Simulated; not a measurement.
**Geometry relaxation of GaN**

GaN (slab, 6 atoms in the cell), set up with DFT, r2SCAN, all-electron LAPW, scalar-relativistic.

It belongs to a series of runs on one base structure; here: atoms relaxed, LAPW.

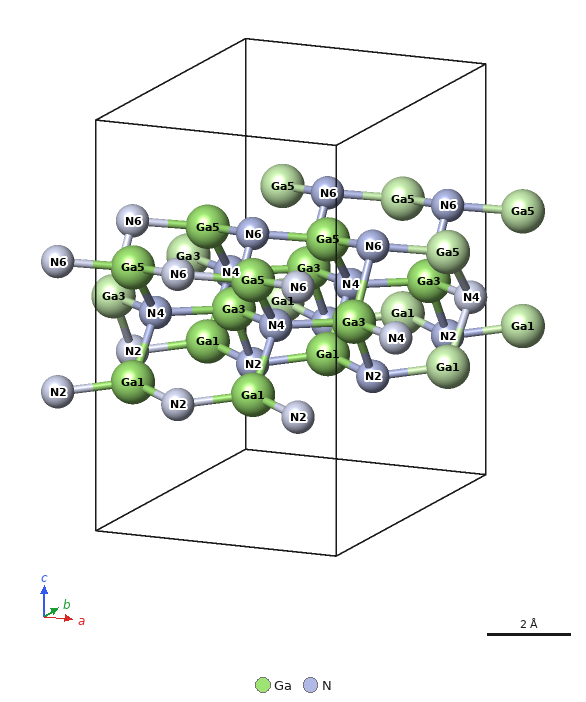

**Figure 1.** The structure as given in the input (ball-and-stick view of the 2 × 2 repeat of the cell, with the vacuum cut short, seen slightly off an axis; neighbours outside the cell are drawn fainter; atoms are numbered from 1 in the order of the input). Near neighbours in the crystal (not all of them lie inside the picture): Ga has 3 N at 1.84 to 1.97 Å; N has 3 Ga at 1.84 to 1.98 Å; Ga has 4 N at 1.93 to 1.98 Å; N has 4 Ga at 1.93 to 1.97 Å.

**The input**
```yaml
crystal:
  lattice:
    - [3.1804901246, 0.0, 0.0]
    - [0.0, 4.4978922693, 0.0]
    - [0.0, 0.0, 19.1805]
  atoms:
    - { symbol: Ga, position: [0.25, 0.0926862072, 0.4253861889] }
    - { symbol: "N", position: [0.75, 0.8910663671, 0.41529873] }
    - { symbol: Ga, position: [0.75, 0.637977245, 0.4999998985] }
    - { symbol: "N", position: [0.25, 0.3945189593, 0.4999999545] }
    - { symbol: Ga, position: [0.25, 0.0926855335, 0.5746138628] }
    - { symbol: "N", position: [0.75, 0.8910656878, 0.5847013653] }
kpoints:
  mp_grid: { grid: [8, 6, 1] }
scf:
  occupations: { method: fermi_dirac, width: 0.02 }
hamiltonian:
  xc: r2scan
  pseudopotentials: { kind: all_electron, lapw: { basis_error: 0.001 } }
output:
  forces: true
  stress: true
  eigenvalues: true
relax:
  f_tol: 0.01
  max_steps: 12
efield:
  axis: 3
  amplitude: 0
  dipole_correction: true
```

Run on 2 threads of Intel Xeon (Granite Rapids), 64 GiB of memory available, shared host.

Launched with:
```bash
dft run input.yaml --threads 2 --pin off --max-ram 4096MiB --backend cpu --events-out ev --progress --plain --runs-dir out
```

**The program's output**
```
The last accepted step is kept in [file] (removed where the run ends without a failure and the disk answers)
LAPW: plane waves up to 11.556 Å⁻¹, error target 1.0e-3 eV per atom; small_component_spin mean_spin; N in spheres of 0.775 Å, 7 of its electrons in bands, Dirac shells []; Ga in spheres of 1.010 Å, 21 of its electrons in bands, Dirac shells [] (how accurate: hamiltonian.pseudopotentials.lapw.basis_error, Limitations)
Engine: dft, x86_64-unknown-linux-gnu
Pseudopotentials: kind: all_electron
Pseudopotential: Ga, LAPW, valence charge 21, lapw/all_electron/scalar/gaussian/Ga, Koelling and Harmon's equation, gaussian nucleus
Pseudopotential: N, LAPW, valence charge 7, lapw/all_electron/scalar/gaussian/N, Koelling and Harmon's equation, gaussian nucleus
Functional definition: r2SCAN
  parameter k0 = 0.174
  parameter k1 = 0.065
  parameter a1 = 4.9479
  exchange = r2scan_x(k0 = k0, k1 = k1, a1 = a1)
  correlation = r2scan_c
Error: memory limit exceeded: the `scf loop` phase needs 4.51 GiB against the run's memory maximum of 4.00 GiB; largest carriers: full-potential basis 3.45 GiB, unmodelled-tail allowance 0.30 GiB, full-potential band sums 0.22 GiB, density mixer 0.21 GiB, wavefunctions 0.12 GiB; a smaller basis.ecutwfc or, where none is typed, a larger hamiltonian.pseudopotentials.lapw.basis_error lowers the `full-potential` rows, and so do fewer k-points and bands; a spill directory would not be enough: with 20 of 20 wavefunction blocks spilled the largest phase would still need 4.40 GiB
with nothing else changed it takes a maximum of at least 4.52 GiB, with nothing to spare, and 4.97 GiB leaves up to a tenth: --max-ram 4.97GiB where that set the maximum, else more of the term that did, and with no share typed, where 4.97 GiB is over 0.88 of the host's memory or its container's limit, a share of 0.88 or more that holds the maximum too (--max-ram-frac F), where one does; The budget is ten elevenths of this run's memory maximum, which was set by `override`, `--max-ram`. Only more of that lifts it, as far as the next of its terms, where there is one: `probe`, the memory found free on the host or within its container's limit (plus what this process already holds); `hard-limit-fraction`, `--max-ram-frac`'s share of the host's memory or its container's limit, at most the whole. Or run on fewer --threads (every phase holds memory for each worker), or reduce the deck (k-points, bands, cutoff, basis.xc_grid; a resume cannot: its deck is fixed); --dry-run prints the memory plan (there is none under scf.eigensolver.kind: dense, nor of a phonons: deck that is refused for the q-mesh of its integrals; under relax.cell it leaves out what runs after the relaxation; the manual's page Python interface lists what else it leaves out, under The engine at run.memory_plan())
```

**Outcome**

| quantity | value |
| --- | --- |
| outcome | refused by the program |

**Diagnosis**

The program refused the input: “memory limit exceeded: the `scf loop` phase needs 4.51 GiB against the run's memory maximum of 4.00 GiB; largest carriers: full-potential basis 3.45 GiB, unmodelled-tail allowance 0.30 GiB, full-potential band sums 0.22 GiB, density mixer 0.21 GiB, wavefunctions 0.12 GiB …”

The run behind this (6 atoms in its input) lasted 1.5 s of wall time on 2 threads of Intel Xeon 6975P-C (Granite Rapids). The machine was shared with other jobs. The program was a development build.
